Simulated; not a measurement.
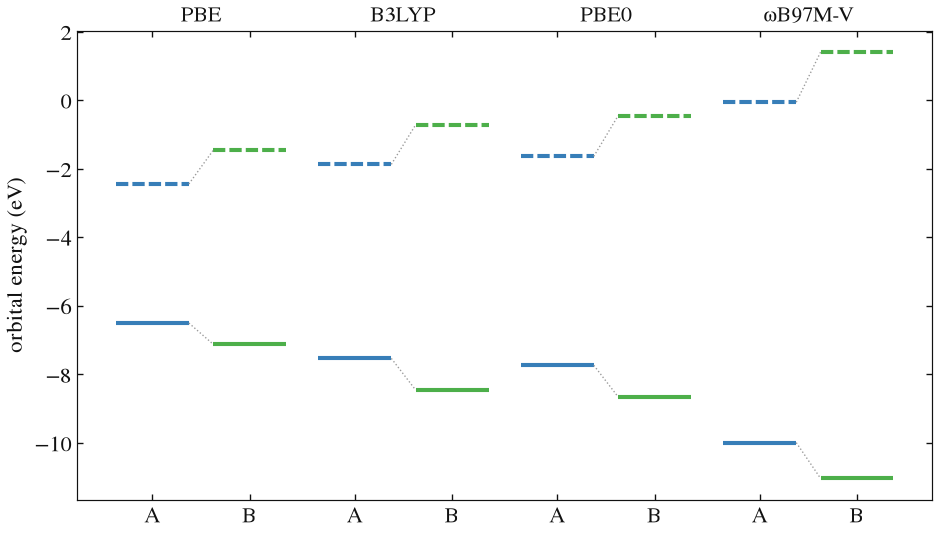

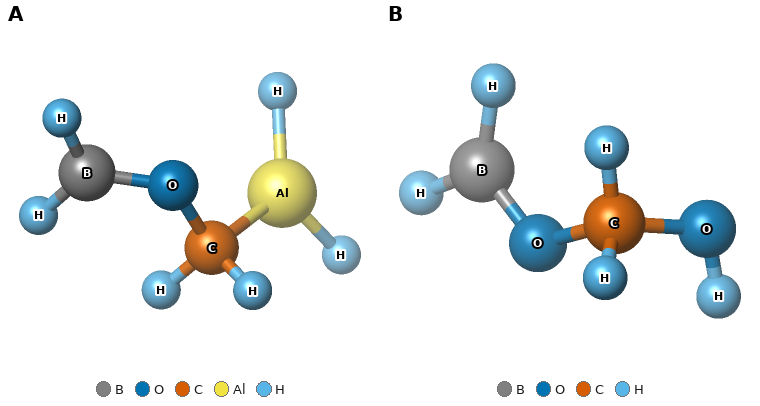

One change: A, CH₆AlBO (SMILES BO[CH2][AlH2]), becomes B, CH₅BO₂ (SMILES BOCO). AlH₂ on C is replaced by OH. HOMO (solid) and LUMO (dashed) computed in def2-TZVPP at PBE0-D4/def2-TZVP geometries, both minima by their frequencies, gas phase. Empty levels above zero depend strongly on the basis.

What does the change do to HOMO and LUMO?

Answer. PBE: the HOMO falls by 0.62 eV, the LUMO rises by 0.98 eV, and the separation goes from 4.06 to 5.66 eV. B3LYP: the HOMO falls by 0.92 eV, the LUMO rises by 1.15 eV, and the separation goes from 5.66 to 7.74 eV. PBE0: the HOMO falls by 0.92 eV, the LUMO rises by 1.18 eV, and the separation goes from 6.10 to 8.20 eV. ωB97M-V: the HOMO falls by 1.04 eV, the LUMO rises by 1.46 eV, and the separation goes from 9.93 to 12.44 eV.

Do the functionals agree on the effect?

Answer. They agree on the direction for both levels; the HOMO shift lies between −1.04 and −0.62 eV and the LUMO shift between 0.98 and 1.46 eV, while the separations themselves differ by up to 6.8 eV between functionals.

Caveats: one conformer of each flexible molecule.
